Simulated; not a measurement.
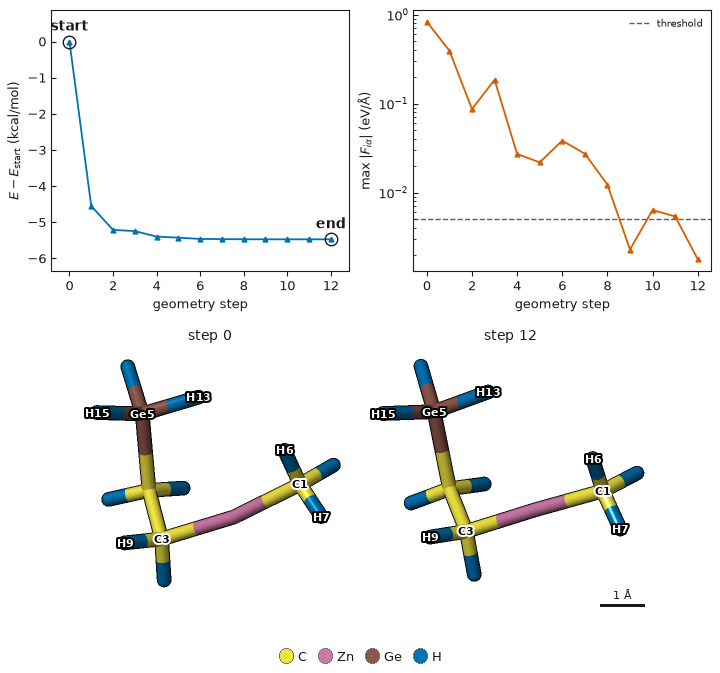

First and last geometry of a relaxation of C$_{3}$H$_{10}$GeZn, with the history of the run. Style: stick. Shown from a free direction.

The start comes from GFN2-xTB.

All numbers below come from an electronic-structure code, RKS PBE0-D4/def2-TZVP.

Input
```yaml
crystal:
  periodic: [false, false, false]
  atoms:
    - {symbol: C, position_ang: [-2.984550, 0.300690, -0.248540]}
    - {symbol: Zn, position_ang: [-1.156410, -0.517480, -0.672280]}
    - {symbol: C, position_ang: [0.791990, -1.110280, -0.978670]}
    - {symbol: C, position_ang: [1.607670, -0.804820, 0.280010]}
    - {symbol: Ge, position_ang: [1.462130, 1.069160, 0.860070]}
    - {symbol: H, position_ang: [-2.930190, 1.385880, -0.287780]}
    - {symbol: H, position_ang: [-3.763100, -0.007210, -0.940440]}
    - {symbol: H, position_ang: [-3.321380, 0.034110, 0.750080]}
    - {symbol: H, position_ang: [1.201650, -0.528650, -1.809370]}
    - {symbol: H, position_ang: [0.931670, -2.159700, -1.244930]}
    - {symbol: H, position_ang: [2.668800, -1.034210, 0.111360]}
    - {symbol: H, position_ang: [1.287710, -1.444020, 1.108430]}
    - {symbol: H, position_ang: [0.036750, 1.402330, 1.221900]}
    - {symbol: H, position_ang: [2.300170, 1.381710, 2.062510]}
    - {symbol: H, position_ang: [1.867080, 2.032500, -0.212350]}
basis:
  gaussian: {orbitals: def2-TZVP}
hamiltonian: {xc: pbe0, dispersion: d4}
relax: {f_tol: 0.005, max_steps: 150}
```

Command:
```bash
dft run in.yaml --threads 2 --pin off --events-out ev --progress --plain --max-ram 32768MiB --backend cuda --devices 0, --max-vram 18GiB
```

**Did the run converge, and what did it change?**

It converged. H15 moves most after the best rigid fit: 0.37 Å. By element the largest moves are H 0.37 Å, C 0.24 Å, Ge 0.23 Å, Zn 0.18 Å. Some distances before and after: Zn2–Ge5 3.424 → 3.556 Å, C1–Zn2 2.047 → 1.943 Å, Zn2–C3 2.060 → 1.963 Å, Ge5–H14 1.499 → 1.540 Å. Among the angles between lasting bonds that change: Zn2–C3–H10 115.7° → 107.8°, Zn2–C3–C4 108.9° → 115.6°, C1–Zn2–C3 172.2° → 178.5°. The energy falls by 5.47 kcal/mol in 12 geometry steps. Largest force component: 0.83 eV/Å at the start, 0.0018 eV/Å at the end.

| step | E − E(0), kcal/mol | largest force component, eV/Å |
| --- | --- | --- |
| 0 | 0.00 | 0.8325 |
| 1 | -4.55 | 0.3939 |
| 2 | -5.21 | 0.0868 |
| 3 | -5.24 | 0.1856 |
| 4 | -5.39 | 0.0272 |
| 5 | -5.42 | 0.0218 |
| 6 | -5.46 | 0.0384 |
| 7 | -5.46 | 0.0273 |
| 8 | -5.47 | 0.0123 |
| 9 | -5.47 | 0.0023 |
| 10 | -5.47 | 0.0064 |
| 11 | -5.47 | 0.0054 |
| 12 | -5.47 | 0.0018 |

The PBE0-D4/def2-TZVP relaxation behind this (15 atoms in its input) took 27 s of wall time on one NVIDIA H100 GPU, with 2 threads of AMD EPYC 7R13. The host and GPU were shared with other jobs. The program was a development build.
